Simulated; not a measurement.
**Ti3W: what a guessed cell relaxes into**

The task: take a trial cell of Ti3W to zero force and stress.

Program: an electronic-structure code. Level of theory: DFT PBE, scalar-relativistic, plane waves, PAW. These are calculated values, not measurements.

## (1) Starting point

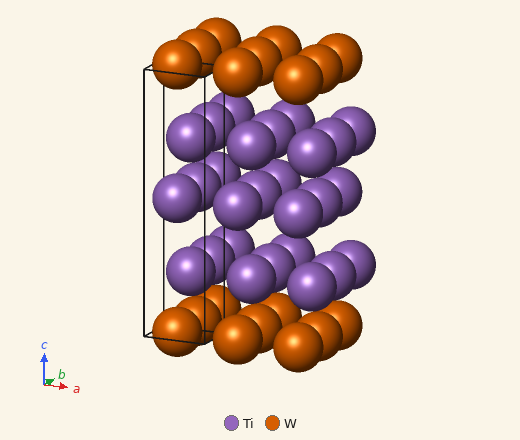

The starting structure, seen slightly off an axis (titanium purple, tungsten orange). 3×3×1 cells are drawn. Atoms on the faces are drawn again on the opposite ones.

Coordinates:

```
CELL_PARAMETERS angstrom
2.78050 0.00000 0.00000
-1.39025 2.40798 0.00000
0.00000 0.00000 8.98002
ATOMIC_POSITIONS crystal
Ti 0.33333 0.66667 0.50000
Ti 0.66667 0.33333 0.25000
Ti 0.66667 0.33333 0.75000
W 0.33333 0.66667 0.00000
```

The start is an ordering of an alloy on its end members' structure types: elements ordered on the sites of the Re type, Ti/W on Re (P-6m2, No. 187).

## (2) The guess as it stands, on a coarse mesh

Contents of input.yaml:

```yaml
crystal:
  lattice:
    - [2.78049758, 0.0, 0.0]
    - [-1.39024879, 2.40798154, 0.0]
    - [0.0, 0.0, 8.98001624]
  atoms:
    - { symbol: Ti, position: [0.33333333, 0.66666667, 0.5] }
    - { symbol: Ti, position: [0.66666667, 0.33333333, 0.25] }
    - { symbol: Ti, position: [0.66666667, 0.33333333, 0.75] }
    - { symbol: W, position: [0.33333333, 0.66666667, 0.0] }
basis:
  ecutwfc: 420
kpoints:
  mp_grid: { grid: [6, 6, 2] }
hamiltonian:
  xc: pbe
scf:
  occupations: { method: gaussian, width: 0.1 }
  lower_state_search: "off"
output:
  forces: true
  stress: true
  eigenvalues: true
```

The run is started by

```
$ dft run input.yaml --threads 1 --pin off --max-ram 2560MiB --backend cpu --events-out ev --progress --plain --runs-dir out
```

The program printed (excerpt; [...] marks lines left out):

```text
[...]
SCF converged after 7 iterations
Free energy (F): -17882.649584 eV
[...]
E sigma→0 (E₀):  -17882.634060 eV
Entropy (-TS):   -0.031049 eV (-7.762 meV/atom)
Fermi energy:    17.759345 eV
[...]
--- Forces (eV/Å), atoms counted from 1 ---
  atom   1  Ti     0.00000000    -0.00000000     0.00000000
  atom   2  Ti     0.00000000     0.00000000     0.37445098
  atom   3  Ti     0.00000000     0.00000000    -0.37445098
  atom   4  W      0.00000000    -0.00000000     0.00000000
[...]
--- Stress (GPa, compression-positive) ---
       20.523961       0.000000       0.000000
        0.000000      20.523961       0.000000
        0.000000       0.000000      25.984036
  P = ⅓ Tr σ = 22.3440 GPa (223.440 kbar)
--- Band table (eV; the first three rows and the last of 14) ---
[...]
```

Wall time 3 s (1 thread of Arm Neoverse V1, shared host); peak memory 0.28 GiB.

Read-out: pressure 22.3 GPa, largest force 0.37 eV/Å, gap on this mesh none (metal). A cheap, loose relaxation comes first.

## (3) Rough relaxation on the coarse mesh

Edit input.yaml of step 2 so:

```diff
@@ -23 +23,6 @@
   eigenvalues: true
+relax:
+  adjacent_minimum: "off"
+  f_tol: 0.04
+  max_steps: 70
+  cell: { stress_tol: 0.4 }
```

The run is started by

```
$ dft run input.yaml --threads 1 --pin off --max-ram 2560MiB --backend cpu --events-out ev --progress --plain --runs-dir out
```

The program printed:

```text
Warning: RAYON_NUM_THREADS=1 ignored (pool sized by the plan → 1); use --threads N
Engine: dft, aarch64-unknown-linux-gnu
Pseudopotentials: kind: paw
Pseudopotential: Ti, paw, valence charge 12, recommended cutoff 420 eV (normal), Ti.paw
Pseudopotential: W, paw, valence charge 14, recommended cutoff 420 eV (normal), W.paw
Functional definition: PBE
  parameter kappa = 0.804
  parameter beta = 0.06672455060314922
  exchange = pbe_x(kappa = kappa, mu = beta*pi^2/3)
  correlation = pbe_c(beta = beta)
Crystal: 4 atoms, lattice volume = 60.125 Å³
Basis set: ecut = 420 eV, 1195 PW (Γ), exchange–correlation on 40×40×128 points (8 copies of the dense FFT grid, shifted against one another)
Bands: 30, of which v1, the nominal top of the filled ones, is band 25 counted from 1 (24 counted from 0)
Symmetry: 12 space group operations
Space group: P-6m2 (ITA 187), of the structure as read, at distance tolerance 3.9e-5 Å
k-points: 14 of 72 (time reversal used)
Non-local potential: Ti, projectors of the file, l = 0: 3, l = 1: 2, l = 2: 3, l = 3: 1
Non-local potential: W, projectors of the file, l = 0: 3, l = 1: 2, l = 2: 2, l = 3: 1
PAW form: soft (Blöchl's): semilocal exchange-correlation on the pseudo side does not see the compensation charge
PAW one-centre angular grid: Ti, 590 points (default); XC on 64 Gauss nodes
PAW one-centre angular grid: W, 590 points (default); XC on 64 Gauss nodes
Initial density: superposition of atomic densities (neutral atoms: chi_scale 0, normalization atom), corrected by the library's trained network
Initial wavefunctions: pseudopotential atomic-orbital guess
Functional: x = pbe(κ = 0.804, μ = 0.2195149727645171), c = pbe(β = 0.06672455060314922)
SCF iter   1: F=—  HF=-17882.705782 eV  |F-HF|=—  |Δ(HF+E_count)|=         —  Δρ=1.76e-2  dr2=1.56e0  ethr=1.77e-3  ⟨swp⟩=4.1  Hψ=1605  notcnv=0
preconditioner: auto → Kerker (q_TF=auto, 2.646 Å⁻¹)  [metal: Δε(μ)=0.015 eV  Ē_g=3.048 eV  σ=0.100 eV  W_gap=0.08  n_scr=12 (ndim 8)  ℏωp=20.3 eV  f_vac=0.000  D(μ)=7.12/eV (n_scr^D=96)]
SCF iter   2: F=—  HF=-17882.664612 eV  |F-HF|=—  |Δ(HF+E_count)|=   4.12e-2  Δρ=8.12e-3  dr2=3.68e-1  ethr=1.77e-3  ⟨swp⟩=1.1  Hψ=533  notcnv=0
SCF iter   3: F=—  HF=-17882.650120 eV  |F-HF|=—  |Δ(HF+E_count)|=   1.45e-2  Δρ=1.24e-3  dr2=4.27e-3  ethr=7.36e-4  ⟨swp⟩=1.1  Hψ=418  notcnv=0
SCF iter   4: F=—  HF=-17882.649643 eV  |F-HF|=—  |Δ(HF+E_count)|=   4.77e-4  Δρ=2.94e-4  dr2=5.23e-5  ethr=8.54e-6  ⟨swp⟩=1.6  Hψ=431  notcnv=0
SCF iter   5: F=—  HF=-17882.649585 eV  |F-HF|=—  |Δ(HF+E_count)|=   5.83e-5  Δρ=8.59e-5  dr2=5.13e-6  ethr=1.05e-7  ⟨swp⟩=2.4  Hψ=689  notcnv=0  defer=3
SCF iter   6: F=—  HF=-17882.649585 eV  |F-HF|=—  |Δ(HF+E_count)|=   6.92e-7  Δρ=2.25e-5  dr2=2.92e-7  ethr=1.03e-8  ⟨swp⟩=2.6  Hψ=673  notcnv=0  defer=3
SCF iter   7: F=-17882.649584 eV  HF=-17882.649584 eV  |F-HF|=2.12e-8  |Δ(HF+E_count)|=   4.29e-8  Δρ=4.83e-6  dr2=2.59e-8  ethr=2.00e-10  ⟨swp⟩=6.1  Hψ=1541  notcnv=0
SCF 1 converged in 7 iterations: F = -17882.649584 eV  dr2 = 2.59e-8
relax step   1: F+E_penalty+E_count = -17882.64958447 eV  Δ(F+E_penalty+E_count) = +0.000e0 eV  max|allowed force component| = 3.745e-1 eV/Å  Δτ_max = 0.0000 Å  P = +22.344 GPa  Ω = 60.125 Å³  (7 SCF iters, dr2 threshold 1.00e-7 eV, accepted)
Crystal: 4 atoms, lattice volume = 67.881 Å³
Basis set: ecut = 420 eV, 1315 PW (Γ), exchange–correlation on 40×40×128 points (8 copies of the dense FFT grid, shifted against one another)
Initial density: handed on by an earlier stage of this run
Initial wavefunctions: those handed on with the density
SCF iter   1: F=—  HF=-17883.578353 eV  |F-HF|=—  |Δ(HF+E_count)|=         —  Δρ=4.22e-2  dr2=1.34e1  ethr=3.10e-3  ⟨swp⟩=8.8  Hψ=1894  notcnv=0
preconditioner: auto → Kerker (q_TF=auto, 2.593 Å⁻¹)  [metal: Δε(μ)=0.083 eV  Ē_g=2.919 eV  σ=0.100 eV  W_gap=0.39  n_scr=12 (ndim 8)  ℏωp=19.1 eV  f_vac=0.000  D(μ)=7.24/eV (n_scr^D=84)]
SCF iter   2: F=—  HF=-17883.304374 eV  |F-HF|=—  |Δ(HF+E_count)|=   2.74e-1  Δρ=2.10e-2  dr2=3.52e0  ethr=3.10e-3  ⟨swp⟩=2.4  Hψ=561  notcnv=0  defer=2
SCF iter   3: F=—  HF=-17883.159988 eV  |F-HF|=—  |Δ(HF+E_count)|=   1.44e-1  Δρ=7.65e-3  dr2=3.83e-1  ethr=3.10e-3  ⟨swp⟩=2.6  Hψ=492  notcnv=0  defer=2
SCF iter   4: F=—  HF=-17883.139547 eV  |F-HF|=—  |Δ(HF+E_count)|=   2.04e-2  Δρ=1.92e-3  dr2=2.66e-3  ethr=7.66e-4  ⟨swp⟩=2.1  Hψ=557  notcnv=0  defer=1
SCF iter   5: F=—  HF=-17883.139480 eV  |F-HF|=—  |Δ(HF+E_count)|=   6.71e-5  Δρ=8.94e-4  dr2=3.62e-3  ethr=5.32e-6  ⟨swp⟩=2.0  Hψ=515  notcnv=0  defer=1
SCF iter   6: F=—  HF=-17883.139290 eV  |F-HF|=—  |Δ(HF+E_count)|=   1.90e-4  Δρ=1.38e-4  dr2=1.48e-5  ethr=5.32e-6  ⟨swp⟩=1.7  Hψ=434  notcnv=0  defer=1
SCF iter   7: F=—  HF=-17883.139310 eV  |F-HF|=—  |Δ(HF+E_count)|=   2.01e-5  Δρ=4.32e-5  dr2=8.20e-6  ethr=2.95e-8  ⟨swp⟩=2.8  Hψ=759  notcnv=0  defer=1
SCF iter   8: F=-17883.139309 eV  HF=-17883.139309 eV  |F-HF|=3.65e-7  |Δ(HF+E_count)|=   4.99e-7  Δρ=1.13e-5  dr2=3.92e-7  ethr=8.00e-10  ⟨swp⟩=5.9  Hψ=1881  notcnv=0
SCF 2 converged in 8 iterations: F = -17883.139309 eV  dr2 = 3.92e-7
relax step   2: F+E_penalty+E_count = -17883.13930909 eV  Δ(F+E_penalty+E_count) = -4.897e-1 eV  max|allowed force component| = 2.502e-1 eV/Å  Δτ_max = 0.0290 Å  P = -0.443 GPa  Ω = 67.881 Å³  energy of the carried Pulay correction = -1.697e-3 eV  (8 SCF iters, dr2 threshold 4.00e-7 eV, accepted)
Crystal: 4 atoms, lattice volume = 67.750 Å³
iter 1 solved again at ethr=2.78e-4 eV; its pass at ethr=3.10e-3 eV (dr2=1.39e-1 eV) is discarded
SCF iter   1: F=—  HF=-17883.154630 eV  |F-HF|=—  |Δ(HF+E_count)|=         —  Δρ=4.64e-3  dr2=1.41e-1  ethr=2.78e-4  ⟨swp⟩=1.1  Hψ=2188  notcnv=0
preconditioner: auto → none  [insulator: Δε(μ)=0.113 eV  Ē_g=2.777 eV  σ=0.100 eV  W_gap=0.53  n_scr=12 (ndim 8)  ℏωp=19.1 eV  f_vac=0.000  D(μ)=6.11/eV (n_scr^D=66)  ε∞_Penn≈48.5]
SCF iter   2: F=—  HF=-17883.152008 eV  |F-HF|=—  |Δ(HF+E_count)|=   2.62e-3  Δρ=2.11e-3  dr2=3.95e-2  ethr=2.78e-4  ⟨swp⟩=1.8  Hψ=454  notcnv=0
SCF iter   3: F=—  HF=-17883.149230 eV  |F-HF|=—  |Δ(HF+E_count)|=   2.78e-3  Δρ=9.92e-4  dr2=2.81e-3  ethr=7.90e-5  ⟨swp⟩=1.6  Hψ=436  notcnv=0
SCF iter   4: F=—  HF=-17883.149079 eV  |F-HF|=—  |Δ(HF+E_count)|=   1.51e-4  Δρ=2.59e-4  dr2=5.92e-5  ethr=5.62e-6  ⟨swp⟩=1.4  Hψ=436  notcnv=0
SCF iter   5: F=—  HF=-17883.149141 eV  |F-HF|=—  |Δ(HF+E_count)|=   6.18e-5  Δρ=7.69e-5  dr2=1.55e-6  ethr=1.18e-7  ⟨swp⟩=1.9  Hψ=491  notcnv=0
SCF iter   6: F=—  HF=-17883.149142 eV  |F-HF|=—  |Δ(HF+E_count)|=   3.29e-7  Δρ=1.56e-5  dr2=4.96e-7  ethr=8.00e-10  ⟨swp⟩=7.2  Hψ=1905  notcnv=0
SCF iter   7: F=-17883.149142 eV  HF=-17883.149142 eV  |F-HF|=8.75e-9  |Δ(HF+E_count)|=   2.09e-9  Δρ=2.83e-6  dr2=1.06e-8  ethr=8.00e-10  ⟨swp⟩=3.6  Hψ=1202  notcnv=0
SCF 3 converged in 7 iterations: F = -17883.149142 eV  dr2 = 1.06e-8
relax step   3: F+E_penalty+E_count = -17883.14914152 eV  Δ(F+E_penalty+E_count) = -9.832e-3 eV  max|allowed force component| = 1.196e-1 eV/Å  Δτ_max = 0.0163 Å  P = -0.026 GPa  Ω = 67.750 Å³  energy of the carried Pulay correction = -1.670e-3 eV  (7 SCF iters, dr2 threshold 4.00e-7 eV, accepted)
Crystal: 4 atoms, lattice volume = 67.848 Å³
iter 1 solved again at ethr=4.25e-4 eV; its pass at ethr=3.10e-3 eV (dr2=2.12e-1 eV) is discarded
SCF iter   1: F=—  HF=-17883.159785 eV  |F-HF|=—  |Δ(HF+E_count)|=         —  Δρ=5.40e-3  dr2=2.12e-1  ethr=4.25e-4  ⟨swp⟩=1.1  Hψ=1893  notcnv=0
preconditioner: auto → none  [insulator: Δε(μ)=0.130 eV  Ē_g=2.780 eV  σ=0.100 eV  W_gap=0.57  n_scr=12 (ndim 8)  ℏωp=19.1 eV  f_vac=0.000  D(μ)=5.76/eV (n_scr^D=64)  ε∞_Penn≈48.3]
SCF iter   2: F=—  HF=-17883.155893 eV  |F-HF|=—  |Δ(HF+E_count)|=   3.89e-3  Δρ=2.56e-3  dr2=5.88e-2  ethr=4.24e-4  ⟨swp⟩=2.0  Hψ=485  notcnv=0
SCF iter   3: F=—  HF=-17883.151759 eV  |F-HF|=—  |Δ(HF+E_count)|=   4.13e-3  Δρ=1.16e-3  dr2=2.88e-3  ethr=1.18e-4  ⟨swp⟩=1.6  Hψ=439  notcnv=0
SCF iter   4: F=—  HF=-17883.151623 eV  |F-HF|=—  |Δ(HF+E_count)|=   1.36e-4  Δρ=2.39e-4  dr2=5.38e-5  ethr=5.77e-6  ⟨swp⟩=1.5  Hψ=479  notcnv=0
SCF iter   5: F=—  HF=-17883.151722 eV  |F-HF|=—  |Δ(HF+E_count)|=   9.85e-5  Δρ=8.11e-5  dr2=3.41e-6  ethr=1.08e-7  ⟨swp⟩=1.9  Hψ=475  notcnv=0
SCF iter   6: F=—  HF=-17883.151722 eV  |F-HF|=—  |Δ(HF+E_count)|=   1.87e-7  Δρ=2.49e-5  dr2=7.34e-7  ethr=8.00e-10  ⟨swp⟩=7.2  Hψ=1905  notcnv=0
SCF iter   7: F=-17883.151722 eV  HF=-17883.151722 eV  |F-HF|=9.52e-9  |Δ(HF+E_count)|=   7.09e-9  Δρ=5.07e-6  dr2=1.44e-8  ethr=8.00e-10  ⟨swp⟩=4.6  Hψ=1378  notcnv=0
SCF 4 converged in 7 iterations: F = -17883.151722 eV  dr2 = 1.44e-8
relax step   4: F+E_penalty+E_count = -17883.15172167 eV  Δ(F+E_penalty+E_count) = -2.580e-3 eV  max|allowed force component| = 3.191e-3 eV/Å  Δτ_max = 0.0163 Å  P = -0.080 GPa  Ω = 67.848 Å³  energy of the carried Pulay correction = -1.690e-3 eV  (7 SCF iters, dr2 threshold 4.00e-7 eV, accepted)
Initial wavefunctions: pseudopotential atomic-orbital guess (no wavefunctions were taken with the density)
iter 1 solved again at ethr=9.38e-8 eV; its pass at ethr=3.10e-3 eV (dr2=4.69e-5 eV) is discarded
SCF iter   1: F=—  HF=-17883.153505 eV  |F-HF|=—  |Δ(HF+E_count)|=         —  Δρ=4.87e-4  dr2=5.42e-6  ethr=9.38e-8  ⟨swp⟩=3.0  Hψ=2546  notcnv=0
preconditioner: auto → none  [insulator: Δε(μ)=0.136 eV  Ē_g=2.765 eV  σ=0.100 eV  W_gap=0.62  n_scr=12 (ndim 8)  ℏωp=19.1 eV  f_vac=0.000  D(μ)=6.23/eV (n_scr^D=66)  ε∞_Penn≈48.8]
SCF iter   2: F=—  HF=-17883.153825 eV  |F-HF|=—  |Δ(HF+E_count)|=   3.20e-4  Δρ=2.43e-4  dr2=1.32e-6  ethr=1.08e-8  ⟨swp⟩=1.9  Hψ=723  notcnv=0
SCF iter   3: F=—  HF=-17883.153898 eV  |F-HF|=—  |Δ(HF+E_count)|=   7.30e-5  Δρ=9.66e-6  dr2=1.02e-7  ethr=2.63e-9  ⟨swp⟩=2.3  Hψ=612  notcnv=0
SCF iter   4: F=—  HF=-17883.153898 eV  |F-HF|=—  |Δ(HF+E_count)|=   3.80e-8  Δρ=5.26e-6  dr2=1.53e-7  ethr=2.03e-10  ⟨swp⟩=2.0  Hψ=639  notcnv=0
SCF iter   5: F=—  HF=-17883.153898 eV  |F-HF|=—  |Δ(HF+E_count)|=   5.12e-9  Δρ=1.87e-6  dr2=2.66e-9  ethr=2.03e-10  ⟨swp⟩=1.2  Hψ=424  notcnv=0
SCF iter   6: F=-17883.153898 eV  HF=-17883.153898 eV  |F-HF|=5.46e-11  |Δ(HF+E_count)|=   2.48e-9  Δρ=2.15e-7  dr2=7.54e-11  ethr=5.12e-12  ⟨swp⟩=4.0  Hψ=1213  notcnv=0
SCF 5 converged in 6 iterations: F = -17883.153898 eV  dr2 = 7.54e-11
relax step   5: F+E_penalty+E_count = -17883.15389772 eV  Δ(F+E_penalty+E_count) = -2.176e-3 eV  max|allowed force component| = 3.205e-3 eV/Å  Δτ_max = 0.0000 Å  P = -0.025 GPa  Ω = 67.848 Å³  stress off target by 3.67e-2 GPa  SCF on the basis re-selected at this cell (its energy is not comparable with the rows above)  (6 SCF iters)
basis re-selected at this cell: Δ(F+E_penalty+E_count) = -2.176e-3 eV, ΔP = +0.054 GPa vs the last step (what re-selecting the basis moved, of the pressure what is left beyond the Pulay correction that the steps carried, after the strain that the cell walked since its last selection, with what the two solves' SCF thresholds leave and, on support functions, any second-order correction that the steps lacked; it is no measure of the basis error at this ecutwfc). This SCF's stress stands 3.67e-2 GPa from its target on what of the cell is left free (relax.cell.stress_tol is 4.00e-1 GPa) and its largest allowed force component is 3.20e-3 eV/Å (relax.f_tol is 4.00e-2 eV/Å): within both
SCF converged after 6 iterations
Free energy (F): -17883.153898 eV
Harris-Foulkes:  -17883.153898 eV  (|F-HF|=5.46e-11)
Internal energy: -17883.122759 eV  (E = F + TS)
E sigma→0 (E₀):  -17883.138329 eV
Entropy (-TS):   -0.031138 eV (-7.785 meV/atom)
Fermi energy:    15.444703 eV
--- Per-component energies (eV) ---
  E_band       = -570.880475
  E_kinetic    = 1266.093020
  E_local      = -3098.044193  (includes V_loc(G=0)·N_el)
  E_nonlocal   = 25.084592
  E_hartree    = 1238.613505
  E_xc         = -558.710048
  E_vxc        = -603.828665  (∫ρ·V_xc dr)
  E_paw        = -11705.151111  (= ΣΔE_a)
  E_vpaw       = -637.412371  (= ΣTr[D̂ρ^β])
  E_aug_tail   = 0.000283  (compensation charges beyond the density's cutoff)
  E_ewald      = -5051.008807
  E_smearing   = -0.031138  (= −TS)
  E_closure    = 0.000000  (closes the sum)
  Σ components = -17883.153898   (vs F -17883.153898, Δ=0.00e0)
--- Forces (eV/Å), atoms counted from 1 ---
  atom   1  Ti     0.00000000    -0.00000000     0.00000000
  atom   2  Ti     0.00000000     0.00000000     0.00320494
  atom   3  Ti     0.00000000     0.00000000    -0.00320494
  atom   4  W      0.00000000    -0.00000000     0.00000000
  max |Σ_I F_I| component: 1.11e-16 eV/Å
--- Stress (GPa, compression-positive) ---
       -0.019532       0.000000       0.000000
        0.000000      -0.019532       0.000000
        0.000000       0.000000      -0.036701
  P = ⅓ Tr σ = -0.0253 GPa (-0.253 kbar)
--- Band table (eV; the first three rows and the last of 14) ---
  k-point 0: bands = ["-58.1869", "-41.3064", "-41.2857", "-41.1904", "-22.4881", "-21.9941", "-21.9941", "-17.7662", "-17.5617", "-17.2738", "-17.2423", "-17.2423", "-17.2332", "-17.2332", "-17.1396", "-17.1396", "8.0320", "10.1447", "10.9601", "12.0622", "14.6632", "15.2101", "15.2101", "15.3171", "15.8743", "15.9523", "16.1094", "16.1094", "16.2677", "16.2677"]
  k-point 1: bands = ["-58.1869", "-41.3068", "-41.2852", "-41.1905", "-22.4880", "-21.9941", "-21.9941", "-17.7799", "-17.5364", "-17.2855", "-17.2427", "-17.2427", "-17.2328", "-17.2328", "-17.1396", "-17.1396", "8.1286", "9.7073", "11.2403", "12.2898", "14.7435", "15.2061", "15.2061", "15.3583", "15.5724", "15.8295", "16.0830", "16.0830", "16.3532", "16.3532"]
  k-point 2: bands = ["-58.1708", "-41.2790", "-41.2621", "-41.1710", "-22.4562", "-22.2065", "-22.0434", "-17.7251", "-17.5554", "-17.3910", "-17.3860", "-17.2798", "-17.2693", "-17.2665", "-17.2624", "-17.1683", "8.9701", "10.9289", "11.5304", "12.6231", "14.3972", "14.5648", "14.6196", "15.0262", "15.6791", "15.8993", "16.0513", "16.1528", "16.4775", "16.6484"]
  k-point 13: bands = ["-58.1142", "-41.1789", "-41.1789", "-41.1055", "-22.5720", "-22.5657", "-22.3435", "-17.6985", "-17.6714", "-17.6479", "-17.6276", "-17.6256", "-17.5038", "-17.4490", "-17.3560", "-17.3411", "12.8581", "13.3420", "13.3872", "13.4917", "13.5344", "14.0055", "14.2335", "14.2515", "14.9978", "15.2044", "15.3907", "15.3989", "16.5308", "16.7793"]
--- Relaxed structure (4 steps of the walk, 4 accepted, 1 SCFs on fresh bases) ---
  F+E_penalty+E_count = -17883.15389772 eV   max|allowed force component| = 3.205e-3 eV/Å   (the final SCF, on the basis selected at the relaxed cell)
  cell:  # Å, volume = 67.8479 Å³
    - [2.8715953456706385, 6.043321036862802e-34, 0.0]
    - [-1.4357976728353192, 2.4868745187399295, 0.0]
    - [0.0, 0.0, 9.500781886818123]
  atoms:
    - { symbol: Ti, position: [0.3333333333333334, 0.6666666666666667, 0.5] }
    - { symbol: Ti, position: [0.6666666666666667, 0.33333333333333337, 0.2495959796259619] }
    - { symbol: Ti, position: [0.6666666666666667, 0.33333333333333337, 0.7504040203740381] }
    - { symbol: W, position: [0.3333333333333334, 0.6666666666666667, 1.9317598427603812e-19] }
```

Run time: 18 s. Hardware: 1 thread of Arm Neoverse V1, shared host; peak memory 0.31 GiB.

Relaxation path:

```
step  energy from step 1 (eV/cell)  largest force component (eV/Å)  pressure (GPa)  volume (Å³)
   1                        0.0000                          0.3745           22.34        60.12
   2                       -0.4897                          0.2502           -0.44        67.88
   3                       -0.4996                          0.1196           -0.03        67.75
   4                       -0.5021                          0.0032           -0.08        67.85
   5                       -0.5043                          0.0032           -0.03        67.85
```

Step 1 is the start. Step 5 repeats the geometry before it on a plane-wave basis chosen anew for that cell, so its energy need not be comparable with the rows above.

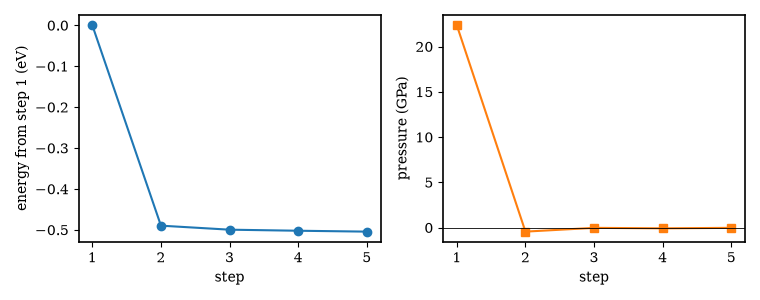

Energy and pressure along the relaxation.

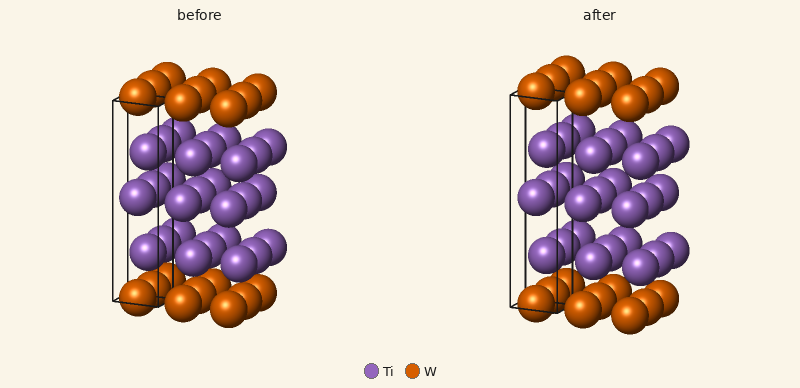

Before and after, at one scale.

|  | before | after | change |
| --- | --- | --- | --- |
| a (Å) | 2.780 | 2.872 | +3.3 % |
| b (Å) | 2.780 | 2.872 | +3.3 % |
| c (Å) | 8.980 | 9.501 | +5.8 % |
| volume (Å³/atom) | 15.03 | 16.96 | +12.8 % |
| shortest distance (Å) | 2.760 | 2.872 | +4.0 % |
| space group (0.01 Å) | P-6m2 | P-6m2 | same |

Forces and stress were held to the start's 12 operations: a distortion of lower symmetry was not tested.

[end of part 1 of 4]
